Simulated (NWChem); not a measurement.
**Single-point calculation, with input and output: P2H4**

The run: single-point calculation of P2H4, SMILES PP. Method and program: HF/def2-SVPD, RHF (NWChem 7.3.0).

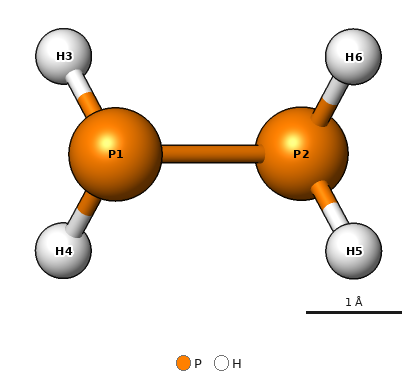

Fig. 1: The structure (ball-and-stick view, seen on its broad side; atoms are numbered from 1 in the order of the input). Bond lengths as drawn: H–P 1.42 Å and P–P 2.23 Å.

**The input**
```
start input
memory total 2200 mb
charge 0

geometry units angstroms noautosym nocenter noautoz
  P      0.365100    -1.048800    -0.082300
  P     -0.365200     1.049100     0.078100
  H     -0.497000    -1.521600     0.945000
  H     -0.572100    -1.392900    -1.094900
  H      0.502800     1.524600    -0.942900
  H      0.566400     1.389600     1.097000
end

basis spherical bse
  P library def2-SVPD
  H library def2-SVPD
end

scf
  singlet
  rhf
  thresh 1e-08
  maxiter 80
  print low
end

task scf energy
```

Machine: 1 thread of Intel Xeon @ 2.50GHz (Skylake/Cascade Lake), 16 GiB of memory available, shared host.

Launched with:
```bash
nwchem input.nw > input.out
```

**Log**
```
Northwest Computational Chemistry Package (NWChem) 7.3.0
             --------------------------------------------------------

           Job information
           ---------------

    nwchem branch   = 7.3.0
    use scalapack   = T
    input           = input.nw
    prefix          = input.
    data base       = ./input.db
    status          = startup
    nproc           =        1

           Memory information
           ------------------

    heap     =     72089598 doubles =      550.0 Mbytes
    stack    =     72089595 doubles =      550.0 Mbytes
    global   =    144179200 doubles =     1100.0 Mbytes (distinct from heap & stack)
    total    =    288358393 doubles =     2200.0 Mbytes
    verify   = yes
    hardfail = no

           Directory information
           ---------------------

  0 permanent = .
  0 scratch   = .

                                NWChem Input Module
                                -------------------

 Scaling coordinates for geometry "geometry" by  1.889725989
 (inverse scale =  0.529177249)

                             Geometry "geometry" -> ""
                             -------------------------

 Output coordinates in angstroms (scale by  1.889725989 to convert to a.u.)

  No.       Tag          Charge          X              Y              Z
 ---- ---------------- ---------- -------------- -------------- --------------
    1 P                   15.0000     0.36510000    -1.04880000    -0.08230000
    2 P                   15.0000    -0.36520000     1.04910000     0.07810000
    3 H                    1.0000    -0.49700000    -1.52160000     0.94500000
    4 H                    1.0000    -0.57210000    -1.39290000    -1.09490000
    5 H                    1.0000     0.50280000     1.52460000    -0.94290000
    6 H                    1.0000     0.56640000     1.38960000     1.09700000

      Atomic Mass
      -----------

      P                 30.973760
      H                  1.007825

 Effective nuclear repulsion energy (a.u.)      88.6190603521

            Nuclear Dipole moment (a.u.)
            ----------------------------
        X                 Y               Z
 ---------------- ---------------- ----------------
    -0.0026456164     0.0079368492    -0.1111158881

            XYZ format geometry
            -------------------
     6
 geometry
 P                     0.36510000    -1.04880000    -0.08230000
 P                    -0.36520000     1.04910000     0.07810000
 H                    -0.49700000    -1.52160000     0.94500000
 H                    -0.57210000    -1.39290000    -1.09490000
 H                     0.50280000     1.52460000    -0.94290000
 H                     0.56640000     1.38960000     1.09700000

 ==============================================================================
                                internuclear distances
 ------------------------------------------------------------------------------
       center one      |      center two      | atomic units |  angstroms
 ------------------------------------------------------------------------------
    2 P                |   1 P                |     4.20873  |     2.22716
    3 H                |   1 P                |     2.68720  |     1.42201
    4 H                |   1 P                |     2.68721  |     1.42201
    5 H                |   2 P                |     2.68711  |     1.42196
    6 H                |   2 P                |     2.68712  |     1.42196
 ------------------------------------------------------------------------------
                         number of included internuclear distances:          5
 ==============================================================================

 ==============================================================================
                                 internuclear angles
 ------------------------------------------------------------------------------
        center 1       |       center 2       |       center 3       |  degrees
 ------------------------------------------------------------------------------
    2 P                |   1 P                |   3 H                |    93.58
    2 P                |   1 P                |   4 H                |    93.62
    3 H                |   1 P                |   4 H                |    91.97
    1 P                |   2 P                |   5 H                |    93.62
    1 P                |   2 P                |   6 H                |    93.57
    5 H                |   2 P                |   6 H                |    91.98
 ------------------------------------------------------------------------------
                            number of included internuclear angles:          6
 ==============================================================================

                      Basis "ao basis" -> "" (spherical)
                      -----
  [basis functions not shown]

 Summary of "ao basis" -> "" (spherical)
 ------------------------------------------------------------------------------
       Tag                 Description            Shells   Functions and Types
 ---------------- ------------------------------  ------  ---------------------
 P                         def2-SVPD                10       24   5s3p2d
 H                         def2-SVPD                 4        8   2s2p

                                 NWChem SCF Module
                                 -----------------

  ao basis        = "ao basis"
  functions       =    80
  atoms           =     6
  closed shells   =    17
  open shells     =     0
  charge          =   0.00
  wavefunction    = RHF
  input vectors   = atomic
  output vectors  = ./input.movecs
  use symmetry    = F
  symmetry adapt  = F

 Forming initial guess at       0.1s

 Starting SCF solution at       0.3s

       Final RHF  results
       ------------------

         Total SCF energy =   -683.583615478754
      One-electron energy =  -1122.019404689146
      Two-electron energy =    349.816728858331
 Nuclear repulsion energy =     88.619060352061

        Time for solution =      7.8s

 Task  times  cpu:        8.1s     wall:        8.1s
 Total times  cpu:        8.1s     wall:        8.1s
```

**Key numbers**

| quantity | value |
| --- | --- |
| outcome | converged |
| total energy | −683.583615 hartree |
| basis functions | 80 |
| wall time | 8.7 s |
| peak memory | 0.099 GiB |
